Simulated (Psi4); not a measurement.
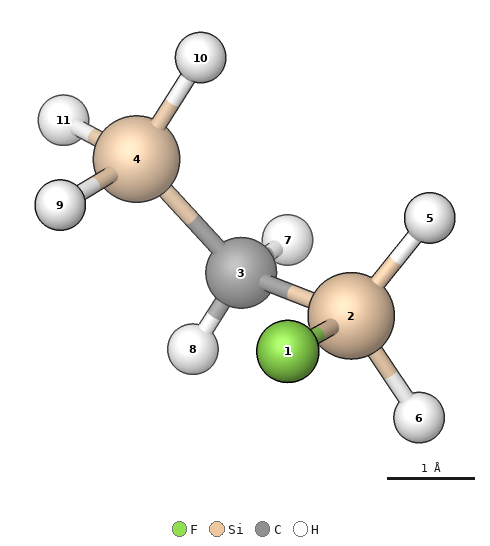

**Figure 1.** The structure (ball-and-stick view, seen at an oblique angle; atoms are numbered from 1 in the order of the input). Bond lengths as drawn: C–H 1.10 Å, C–Si 1.85 to 1.88 Å, F–Si 1.60 Å and H–Si 1.48 to 1.49 Å.

## Single-point calculation, with input and output: CH7FSi2

CH7FSi2, SMILES F[SiH2]C[SiH3], computed with PBE/def2-SVP, RKS, dispersion D3(BJ) (Psi4 1.11).

The geometry comes from this level: PBE0-D4/def2-TZVP.

The input (calc.py)
```python
import psi4

psi4.set_memory('1600 MB')
psi4.set_num_threads(1)
psi4.core.set_output_file('output.dat', False)

m = psi4.geometry("""
F     -3.07855283     3.15092934     0.38172468
Si    -0.13076905     2.83156563     1.00986964
C      0.65989236    -0.57806722     1.14422917
Si    -0.29706495    -2.46968307    -1.70018659
H      1.31146993     4.10618590    -1.02990074
H      0.33202488     4.11487864     3.46084442
H      2.71572541    -0.72792250     1.36551610
H     -0.19142926    -1.41937329     2.83251049
H     -3.09234783    -2.62369575    -1.88160030
H      0.69900969    -1.25799068    -4.03286452
H      0.74190648    -5.07580437    -1.53483556
units au
symmetry c1
""")

result = psi4.energy("pbe-d3bj/def2-SVP", molecule=m)
print('E =', round(result, 9))
```

Command:
```bash
python calc.py
```

The program's output
```
=> Loading Basis Set <=

    Name: DEF2-SVP
    Role: ORBITAL
    Keyword: BASIS

   => PBE-D3(BJ): Empirical Dispersion <=

        s6 =       1.000000
        s8 =       0.787500
        a1 =       0.428900
        a2 =       4.440700

         ---------------------------------------------------------
                                   SCF
                              RKS Reference
                        1 Threads,   1525 MiB Core
         ---------------------------------------------------------

  ==> Geometry <==

    Molecular point group: c1
    Full point group: C1

    Geometry (in Bohr), charge = 0, multiplicity = 1:

       Center              X                  Y                   Z               Mass
    ------------   -----------------  -----------------  -----------------  -----------------
         F           -2.440278127926     2.511148539635     0.372754993590    18.998403162730
         SI           0.507505652074     2.191784829635     1.000899953590    27.976926534650
         C            1.298167062074    -1.217848020365     1.135259483590    12.000000000000
         SI           0.341209752074    -3.109463870365    -1.709156276410    27.976926534650
         H            1.949744632074     3.466405099635    -1.038870426410     1.007825032230
         H            0.970299582074     3.475097839635     3.451874733590     1.007825032230
         H            3.354000112074    -1.367703300365     1.356546413590     1.007825032230
         H            0.446845442074    -2.059154090365     2.823540803590     1.007825032230
         H           -2.454073127926    -3.263476550365    -1.890569986410     1.007825032230
         H            1.337284392074    -1.897771480365    -4.041834206410     1.007825032230
         H            1.380181182074    -5.715585170365    -1.543805246410     1.007825032230

  Running in c1 symmetry.

  Rotational constants: A =      0.27698  B =      0.07615  C =      0.06550 [cm^-1]
  Rotational constants: A =   8303.70537  B =   2283.06914  C =   1963.57061 [MHz]
  Nuclear repulsion =  223.324481434140921

  Charge       = 0
  Multiplicity = 1
  Electrons    = 50
  Nalpha       = 25
  Nbeta        = 25

  ==> Algorithm <==

  SCF Algorithm Type is DF.
  DIIS enabled.
  MOM disabled.
  Fractional occupation disabled.
  Guess Type is SAD.
  Energy threshold   = 1.00e-06
  Density threshold  = 1.00e-06
  Integral threshold = 1.00e-12

  ==> Primary Basis <==

  Basis Set: DEF2-SVP
    Blend: DEF2-SVP
    Number of shells: 49
    Number of basis functions: 99
    Number of Cartesian functions: 103
    Spherical Harmonics?: true
    Max angular momentum: 2

  ==> DFT Potential <==

   => LibXC <=

    Version 7.1.2

   => Composite Functional: PBE-D3BJ2B <=

    PBE GGA Exchange-Correlation Functional

    Deriv               =              1
    GGA                 =           TRUE
    Meta                =          FALSE

    Exchange Hybrid     =          FALSE
    MP2 Hybrid          =          FALSE

   => Exchange Functionals <=

    1.0000     XC_GGA_X_PBE

   => Correlation Functionals <=

    1.0000     XC_GGA_C_PBE

   => LibXC Density Thresholds  <==

    XC_GGA_C_PBE:  1.00E-12
    XC_GGA_X_PBE:  1.00E-15

   => Molecular Quadrature <=

    Radial Scheme          =       TREUTLER
    Pruning Scheme         =           NONE
    Nuclear Scheme         =       TREUTLER

    Blocking Scheme        =         OCTREE
    BS radius alpha        =              1
    Pruning alpha          =              1
    Radial Points          =             75
    Spherical Points       =            302
    Total Points           =         236215
    Total Blocks           =           1802
    Max Points             =            256
    Max Functions          =             98
    Weights Tolerance      =       1.00E-15

   => Loading Basis Set <=

    Name: (DEF2-SVP AUX)
    Role: JKFIT
    Keyword: DF_BASIS_SCF

  ==> Integral Setup <==

  DFHelper Memory: AOs need 0.042 GiB; user supplied 0.601 GiB.
  SCF_SUBTYPE=INCORE selected. In-core MEM_DF algorithm will be used.
  Using in-core AOs.

  ==> MemDFJK: Density-Fitted J/K Matrices <==

    J tasked:                   Yes
    K tasked:                    No
    wK tasked:                   No
    Memory [MiB]:               615
    Algorithm:                 Core
    Schwarz Cutoff:           1E-12
    Mask sparsity (%):       3.5711
    Fitting Condition:        1E-10

   => Auxiliary Basis Set <=

  Basis Set: (DEF2-SVP AUX)
    Blend: DEF2-UNIVERSAL-JKFIT
    Number of shells: 168
    Number of basis functions: 534
    Number of Cartesian functions: 632
    Spherical Harmonics?: true
    Max angular momentum: 4

  Cached 100.0% of DFT collocation blocks in 0.517 [GiB].

  Minimum eigenvalue in the overlap matrix is 7.2555611533E-03.
  Reciprocal condition number of the overlap matrix is 1.3137735001E-03.
    Using symmetric orthogonalization.

  ==> Pre-Iterations <==

  SCF Guess: Superposition of Atomic Densities via on-the-fly atomic UHF (no occupation information).

   -------------------------
    Irrep   Nso     Nmo
   -------------------------
     A         99      99
   -------------------------
    Total      99      99
   -------------------------

  ==> Iterations <==

                           Total Energy        Delta E     RMS |[F,P]|

   @DF-RKS iter SAD:  -719.98100990895807   -7.19981e+02   0.00000e+00
   @DF-RKS iter   1:  -720.09144347156257   -1.10434e-01   8.28809e-03 DIIS/ADIIS
   @DF-RKS iter   2:  -719.56171754764489    5.29726e-01   1.20237e-02 DIIS/ADIIS
   @DF-RKS iter   3:  -720.43896283728350   -8.77245e-01   1.03070e-03 DIIS/ADIIS
   @DF-RKS iter   4:  -720.44615028452461   -7.18745e-03   3.24040e-04 DIIS/ADIIS
   @DF-RKS iter   5:  -720.44658061124642   -4.30327e-04   2.33468e-04 DIIS/ADIIS
   @DF-RKS iter   6:  -720.44678475321678   -2.04142e-04   3.12747e-05 DIIS
   @DF-RKS iter   7:  -720.44678951275557   -4.75954e-06   8.47658e-06 DIIS
   @DF-RKS iter   8:  -720.44678999044550   -4.77690e-07   9.87954e-07 DIIS
  Energy and wave function converged.

  ==> Post-Iterations <==

   Electrons on quadrature grid:
      Ntotal   =   50.0000347088 ; deviation = 3.471e-05

    Orbital Energies [Eh]
    ---------------------

    Doubly Occupied:

       1A    -65.436886     2A    -65.400998     3A    -24.243624
       4A     -9.896554     5A     -5.087469     6A     -5.056758
       7A     -3.504834     8A     -3.500472     9A     -3.500389
      10A     -3.471044    11A     -3.470826    12A     -3.470710
      13A     -1.053243    14A     -0.647164    15A     -0.489331
      16A     -0.468925    17A     -0.403504    18A     -0.383173
      19A     -0.379300    20A     -0.367298    21A     -0.325288
      22A     -0.304426    23A     -0.300870    24A     -0.285215
      25A     -0.276671

    Virtual:

      26A     -0.007219    27A      0.004428    28A      0.030053
      29A      0.042003    30A      0.060754    31A      0.065013
      32A      0.075371    33A      0.077242    34A      0.098010
      35A      0.112873    36A      0.201123    37A      0.240402
      38A      0.266914    39A      0.287969    40A      0.306442
      41A      0.316922    42A      0.328634    43A      0.364820
      44A      0.380610    45A      0.431757    46A      0.438799
      47A      0.463705    48A      0.491605    49A      0.502050
      50A      0.505848    51A      0.537378    52A      0.562078
      53A      0.568743    54A      0.602126    55A      0.618018
      56A      0.653686    57A      0.767619    58A      0.793026
      59A      0.811283    60A      0.827406    61A      0.837865
      62A      0.854974    63A      0.860765    64A      0.901213
      65A      1.166321    66A      1.199910    67A      1.206656
      68A      1.246360    69A      1.311831    70A      1.325922
      71A      1.461493    72A      1.476314    73A      1.481333
      74A      1.505919    75A      1.537049    76A      1.605396
      77A      1.607347    78A      1.638330    79A      1.655759
      80A      1.670977    81A      1.739326    82A      1.817650
      83A      1.859842    84A      1.883596    85A      1.947296
      86A      1.998522    87A      2.100764    88A      2.111195
      89A      2.120081    90A      2.163044    91A      2.182837
      92A      2.319797    93A      2.675007    94A      2.842595
      95A      2.985229    96A      2.988933    97A      3.071068
      98A      3.072215    99A      3.442581

    Final Occupation by Irrep:
              A
    DOCC [    25 ]
    NA   [    25 ]
    NB   [    25 ]

  @DF-RKS Final Energy:  -720.44678999044550

   => Energetics <=

    Nuclear Repulsion Energy =            223.3244814341409210
    One-Electron Energy =               -1441.5498082503042951
    Two-Electron Energy =                 557.6697151516726763
    DFT Exchange-Correlation Energy =     -59.8826691495338537
    Empirical Dispersion Energy =          -0.0085091764208080
    VV10 Nonlocal Energy =                  0.0000000000000000
    Total Energy =                       -720.4467899904454953

Computation Completed

Properties will be evaluated at   0.000000,   0.000000,   0.000000 [a0]

Properties computed using the SCF density matrix

 Multipole Moments:

 ------------------------------------------------------------------------------------
     Multipole            Electronic (a.u.)      Nuclear  (a.u.)        Total (a.u.)
 ------------------------------------------------------------------------------------

 L = 1.  Multiply by 2.5417464519 to convert [e a0] to [Debye]
 Dipole X            :         -4.1480931            4.6927971            0.5447040
 Dipole Y            :          4.6715618           -4.9164455           -0.2448837
 Dipole Z            :          0.9571515           -0.6323546            0.3247969
 Magnitude           :                                                    0.6798261

 ------------------------------------------------------------------------------------

	total time  =          8 seconds =       0.13 minutes
```

Standard output
```
E = -720.44678999
```

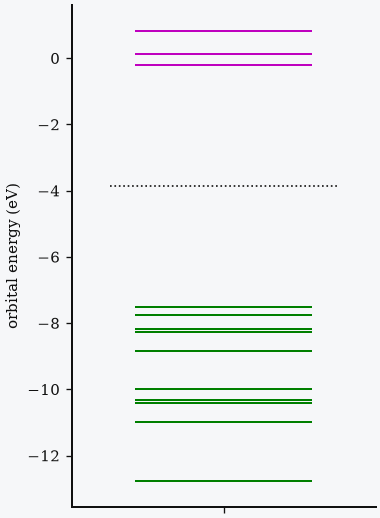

**Figure 2.** Orbital energies near the frontier; the dotted line parts filled from empty levels, and levels within 0.02 eV of each other stand side by side. Highest filled −7.53 eV, lowest empty −0.20 eV, 7.33 eV apart.

Summary

| quantity | value |
| --- | --- |
| outcome | converged |
| total energy | −720.446790 hartree |
| dispersion energy | −0.008509 hartree |
| basis functions | 99 |
| HOMO | −7.53 eV |
| LUMO | −0.20 eV |
| dipole moment | 1.73 D |
| hardware | 1 thread of Intel Xeon @ 2.90GHz (Ice Lake), 64 GiB of memory available, shared host |
| wall time | 9.9 s |
| peak memory | 0.8 GiB |
